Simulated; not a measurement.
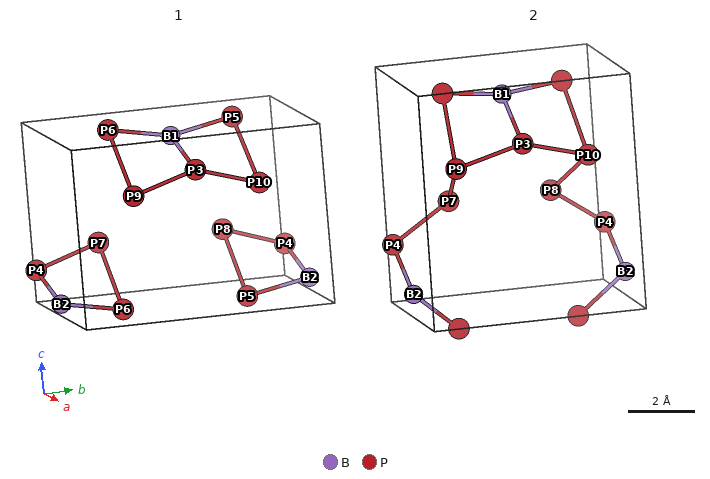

Two geometries of a crystal of BP4 (a generated structure, set up in Pm) (coarse preliminary run), drawn at one scale. One is the start of a relaxation, the other its converged end. Style: ball-and-stick. Shown: the cell of the calculation, slightly off an axis.

Method: DFT PBE, scalar-relativistic, plane waves, PAW. Settings: plane-wave cutoff 420 eV; k-point mesh 6 × 2 × 4; occupations gaussian; smearing width 0.1 eV; no spin polarisation; cell and atoms relaxed; force threshold 0.04 eV/Å; at most 70 steps.

Which one is relaxed?

Structure 2 is the relaxed one. The energy falls by 251 meV per atom in 20 accepted moves (23 points after the start). The largest force component goes from 0.48 to 0.015 eV/Å. The pressure goes from −0.28 to 0.07 GPa. The line search rejected the trial step at point 15 of the run, counted from 0. The SCF was repeated twice at an unchanged geometry on a basis and grid sized afresh for the cell, which shifted the energy by 17.1 meV per atom at most. The largest moves relative to the cell, 0.89 Å, are those of P7 and P8. P8 goes along [1 0 1]. By element the largest moves are P 0.89 Å, B 0.27 Å. Cell: a 3.791 → 3.263 Å (−13.9 %), b 8.302 → 7.078 Å (−14.7 %), c 5.517 → 7.241 Å (+31.3 %), β 102.1° → 103.0°. Volume −4.0 %. Near-neighbour distances that change, for instance: P9–P10 4.098 → 2.665 Å, P5–P8 2.521 → 3.943 Å, P5–P8 (another image) 2.537 → 3.939 Å, P7–P9 3.447 → 2.306 Å. New near contacts form, among them: P7–P9 (3.45 → 2.31 Å), P8–P10 (3.45 → 2.31 Å). Among the angles between lasting bonds that change: P5–B2–P6 159.2° → 101.7°, P3–B1–P3 142.7° → 111.3°, B1–P3–B1 142.7° → 111.3°. The space group, which depends on the tolerance, stays Pm (No. 6). Cost: 6.7 min on 1 thread of Arm Neoverse V2, on a shared host, peak memory 0.43 GiB.

Limits of the set-up: the k-point mesh may be coarse for a cell with partly filled bands.
